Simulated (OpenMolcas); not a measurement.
# A workflow on H2S (hydrogen sulfide)

Aim: a series of 9 runs (HF/3-21G, CASSCF(8,6)/3-21G, CASPT2(8,6)/3-21G, CASPT2[IPEA 0](8,6)/3-21G, SC-NEVPT2(8,6)/3-21G, PC-NEVPT2(8,6)/3-21G, MC-PDFT[tPBE](8,6)/3-21G, MRCI(8,6)/3-21G, and more) of H2S (hydrogen sulfide). 

Program for the calculation: OpenMolcas 26.06.

### 1 The system as given

The species is H2S (3 atoms), meant as a singlet with charge 0. SMILES: `S`. The S1–H3 distance was set to 2.347 Å, away from the relaxed value. At this shape a bond of the SMILES string is far longer than usual.

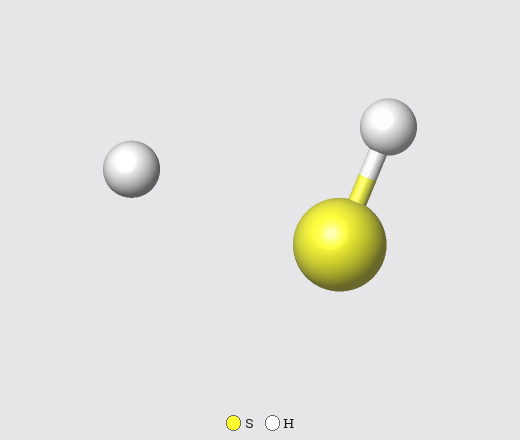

The structure, seen from a chosen angle (sulfur yellow, hydrogen white).

### 2 The energy at HF/3-21G (run 1)

step1.input reads:

```
* H2S Hartree-Fock
&GATEWAY
BasLib=$CurrDir
Coord
3
angstrom
S        1.312162       0.046770       0.731542
H        0.914562       1.325070       0.650042
H       -0.593400      -0.717100      -0.406300
Basis=3-21G
Group=NoSym
&SEWARD
&SCF
PrOrbitals=1 1
```

The basis set 3-21G is read from a file made from the Basis Set Exchange's data (not shown).

Command:

```console
$ export MOLCAS_MEM=1860
$ pymolcas step1.input > step1.log
```

Output, shortened:

```text
--- Start Module: gateway ---
[...]
--- Stop Module: gateway /rc=_RC_ALL_IS_WELL_ ---
--- Start Module: seward ---
[...]
      Basis functions           17
--- Stop Module: seward /rc=_RC_ALL_IS_WELL_ ---
--- Start Module: scf ---
[...]
       Convergence after  10 Iterations
[...]
::    Total SCF energy                               -396.5740673586
[...]
      Total spin, S                                     0.0000000000
[...]
      Total electronic charge=   18.000000
      Total            charge=   -0.000000
[...]
      Dipole Moment (debye):
      Origin of the operator (angstrom)=    1.2439    0.0620    0.6954
                   X= -1.2363E+00               Y=  9.4276E-01               Z= -5.8224E-01           Total=  1.6602E+00
      Quadrupole Moment (debye*angstrom):
[...]
--- Stop Module: scf /rc=_RC_ALL_IS_WELL_ ---
[...]
```

Wall time 1.4 s (1 thread of Arm Neoverse V2, shared host); peak memory 0.37 GiB.

### 3 A single-point energy at CASSCF(8,6)/3-21G (run 2)

step2.input reads:

```
>>> EXPORT MOLCAS_PRINT=2

&GATEWAY
 BASLIB
 $CurrDir
 COORD
 3
 angstrom
 S        1.312162       0.046770       0.731542
 H        0.914562       1.325070       0.650042
 H       -0.593400      -0.717100      -0.406300
 BASIS
 3-21G
 GROUP
 NoSym

&SEWARD

&RASSCF
 FILEORB
 $CurrDir/step1.ScfOrb
 SPIN
 1
 NACTEL
 8 0 0
 INACTIVE
 5
 RAS2
 6
 ORBLISTING
 Nothing
```

The basis set 3-21G is read from a file made from the Basis Set Exchange's data (not shown).

Command:

```console
$ export MOLCAS_MEM=1860
$ pymolcas step2.input > step2.log
```

Output, shortened:

```text
--- Start Module: gateway ---
[...]
--- Stop Module: gateway /rc=_RC_ALL_IS_WELL_ ---
--- Start Module: seward ---
[...]
      Basis functions           17
--- Stop Module: seward /rc=_RC_ALL_IS_WELL_ ---
--- Start Module: rasscf ---
[...]
      Number of active orbitals                  6
[...]
      Spin quantum number                      0.0
[...]
      Active orbitals                            6
[...]
      Number of CSFs                           105
[...]
      Number of root(s) required                 1
[...]
      Convergence after 10 iterations
[...]
      printout of CI-coefficients larger than  0.05 for root  1
      energy=    -396.664942
      conf/sym  111111     Coeff  Weight
             1  222200  -0.90822 0.82486
            31  220220   0.39753 0.15803
            52  202202   0.10948 0.01199
      Natural orbitals and occupation numbers for root  1
      sym 1:   1.998049   1.969980   1.677336   1.999363   0.323694   0.031578
      ************************************************************************************************************************
      *                                                    Final results                                                     *
[...]
::    RASSCF root number  1 Total energy:   -396.66494177
[...]
      Total electronic charge=   18.000000
      Total            charge=   -0.000000
[...]
      Dipole Moment (debye):
      Origin of the operator (angstrom)=    1.2439    0.0620    0.6954
                   X= -6.7709E-01               Y=  1.0647E+00               Z= -2.5940E-01           Total=  1.2882E+00
      Quadrupole Moment (debye*angstrom):
[...]
--- Stop Module: rasscf /rc=_RC_ALL_IS_WELL_ ---
[...]
```

Wall time 1.5 s (1 thread of Arm Neoverse V2, shared host); peak memory 0.37 GiB.

Runs 3 to 4 aren't shown in full; the table further down has their settings and results.

### 4 The energy at SC-NEVPT2(8,6)/3-21G (run 5)

step5.input reads:

```
&gateway
baslib=$CurrDir
coord
3
angstrom
S        1.312162       0.046770       0.731542
H        0.914562       1.325070       0.650042
H       -0.593400      -0.717100      -0.406300
basis=3-21G
group=NoSym
&seward
&rasscf
fileorb=$CurrDir/step2.RasOrb
spin=1
nactel=8 0 0
inactive=5
ras2=6
orblisting=Nothing
&caspt2
sc-nevpt2
frozen=5
```

The basis set 3-21G is read from a file made from the Basis Set Exchange's data (not shown).

Command:

```console
$ export MOLCAS_MEM=1860
$ pymolcas step5.input > step5.log
```

Output, shortened:

```text
--- Start Module: gateway ---
[...]
--- Stop Module: gateway /rc=_RC_ALL_IS_WELL_ ---
[...]
      Basis functions           17
[...]
--- Start Module: rasscf ---
[...]
      Number of active orbitals                  6
[...]
      Spin quantum number                      0.0
[...]
      Active orbitals                            6
[...]
      Number of CSFs                           105
[...]
      Number of root(s) required                 1
[...]
      Convergence after  4 iterations
[...]
      printout of CI-coefficients larger than  0.05 for root  1
      energy=    -396.664942
      conf/sym  111111     Coeff  Weight
             1  222200  -0.90822 0.82486
            31  220220   0.39753 0.15803
            52  202202   0.10948 0.01199
      Natural orbitals and occupation numbers for root  1
      sym 1:   1.998049   1.969980   1.677337   1.999363   0.323694   0.031578
      ************************************************************************************************************************
      *                                                    Final results                                                     *
[...]
::    RASSCF root number  1 Total energy:   -396.66494177
[...]
      Total electronic charge=   18.000000
      Total            charge=   -0.000000
[...]
      Dipole Moment (debye):
      Origin of the operator (angstrom)=    1.2439    0.0620    0.6954
                   X= -6.7709E-01               Y=  1.0647E+00               Z= -2.5940E-01           Total=  1.2882E+00
      Quadrupole Moment (debye*angstrom):
[...]
--- Stop Module: rasscf /rc=_RC_ALL_IS_WELL_ ---
--- Start Module: caspt2 ---
[...]
 ###    WARNING: User changed nr of frozen orbitals.                         ###
 ###############################################################################
[...]
      E2 (Variational):          -0.0256829843
[...]
      E2 (Variational):          -0.0251905111
      Total energy:            -396.6901322804
[...]
      Reference weight:           0.99039
[...]
::    SC-NEVPT2 Root  1     Total energy:   -396.69013228
[...]
--- Stop Module: caspt2 /rc=_RC_ALL_IS_WELL_ ---
[...]
```

Run time: 1.5 s. Hardware: 1 thread of Arm Neoverse V2, shared host; peak memory 0.37 GiB.

Runs 6 to 8 aren't shown in full; the table further down has their settings and results.

### 5 The energy at MRACPF(8,6)/3-21G (run 9)

step9.input reads:

```
>>> EXPORT MOLCAS_PRINT=2
&gateway
baslib = $CurrDir
coord
3
angstrom
S        1.312162       0.046770       0.731542
H        0.914562       1.325070       0.650042
H       -0.593400      -0.717100      -0.406300
basis = 3-21G
group = NoSym
&seward
&rasscf
fileorb = $CurrDir/step2.RasOrb
spin = 1
nactel = 8 0 0
inactive = 5
ras2 = 6
orblisting = Nothing
&motra
lumorb
frozen = 5
&guga
electrons = 8
spin = 1
inactive = 0
active = 6
ciall = 1
&mrci
acpf
```

The basis set 3-21G is read from a file made from the Basis Set Exchange's data (not shown).

Command:

```console
$ export MOLCAS_MEM=1860
$ pymolcas step9.input > step9.log
```

Output, shortened:

```text
--- Start Module: gateway ---
[...]
--- Stop Module: gateway /rc=_RC_ALL_IS_WELL_ ---
[...]
      Basis functions           17
[...]
      Number of active orbitals                  6
[...]
      Spin quantum number                      0.0
[...]
      Active orbitals                            6
[...]
      Number of CSFs                           105
[...]
      Number of root(s) required                 1
[...]
      Convergence after  4 iterations
[...]
      printout of CI-coefficients larger than  0.05 for root  1
      energy=    -396.664942
      conf/sym  111111     Coeff  Weight
             1  222200  -0.90822 0.82486
            31  220220   0.39753 0.15803
            52  202202   0.10948 0.01199
      Natural orbitals and occupation numbers for root  1
      sym 1:   1.998049   1.969980   1.677337   1.999363   0.323694   0.031578
      ************************************************************************************************************************
      *                                                    Final results                                                     *
[...]
::    RASSCF root number  1 Total energy:   -396.66494177
[...]
      Dipole Moment (debye):
      Origin of the operator (angstrom)=    1.2439    0.0620    0.6954
                   X= -6.7709E-01               Y=  1.0647E+00               Z= -2.5940E-01           Total=  1.2882E+00
      Quadrupole Moment (debye*angstrom):
[...]
      *** WARNING: Default frozen orbitals is overwritten by user input.
      *** Default values:   5
[...]
--- Start Module: guga ---
[...]
--- Stop Module: guga /rc=_RC_ALL_IS_WELL_ ---
--- Start Module: mrci ---
[...]
       USE THE DEFAULT ACPF G-VALUE GFAC=  0.25000000000000000
[...]
    MR ACPF CALCULATION.
[...]
            REFERENCE CI ENERGY:  -396.66494177
[...]
        ACPF CORRELATION ENERGY:    -0.03376610
                    ACPF ENERGY:  -396.69870787
[...]
      Total electronic charge=   18.000000
      Total            charge=    0.000000
[...]
  ACPF State   1     Total energy:   -396.69870787
[...]
--- Stop Module: mrci /rc=_RC_ALL_IS_WELL_ ---
[...]
```

Run time: 1.6 s. Hardware: 1 thread of Arm Neoverse V2, shared host; peak memory 0.37 GiB.

### 6 All runs side by side

| run | level | active rule | inactive | energy (Eh) | dipole moment (D) of the reference | wall time |
| --- | --- | --- | --- | --- | --- | --- |
| 1 | HF/3-21G | – | – | -396.574067 | 1.66 | 1.4 s |
| 2 | CASSCF(8,6)/3-21G | full valence | 5 | -396.664942 | 1.29 | 1.5 s |
| 3 | CASPT2(8,6)/3-21G | full valence | 5 | -396.693211 | 1.29 | 1.4 s |
| 4 | CASPT2[IPEA 0](8,6)/3-21G | full valence | 5 | -396.693699 | 1.29 | 1.4 s |
| 5 | SC-NEVPT2(8,6)/3-21G | full valence | 5 | -396.690132 | 1.29 | 1.5 s |
| 6 | PC-NEVPT2(8,6)/3-21G | full valence | 5 | -396.690625 | 1.29 | 1.5 s |
| 7 | MC-PDFT[tPBE](8,6)/3-21G | full valence | 5 | -397.107515 | 1.29 | 1.6 s |
| 8 | MRCI(8,6)/3-21G | full valence | 5 | -396.698275 | 1.29 | 1.6 s |
| 9 | MRACPF(8,6)/3-21G | full valence | 5 | -396.698708 | 1.29 | 1.6 s |

### 7 Summary of results

| quantity | value |
| --- | --- |
| run 9, MRACPF(8,6)/3-21G: total energy | -396.69871 Eh |
| run 9, MRACPF(8,6)/3-21G: dipole moment (CASSCF density) | 1.29 D |

**Reading.** Below the HF energy at the same shape and in the same basis (3-21G): CASSCF(8,6) -90.9 mEh; CASPT2(8,6) -119.1 mEh; CASPT2[IPEA 0](8,6) -119.6 mEh; SC-NEVPT2(8,6) -116.1 mEh; PC-NEVPT2(8,6) -116.6 mEh; MRCI(8,6) -124.2 mEh. Active-space methods hold only the correlation inside their space unless a perturbation or CI step follows. In run 1 a closed-shell determinant meets a far-stretched bond, which it describes badly. All runs together took 14 s, the longest 1.6 s.
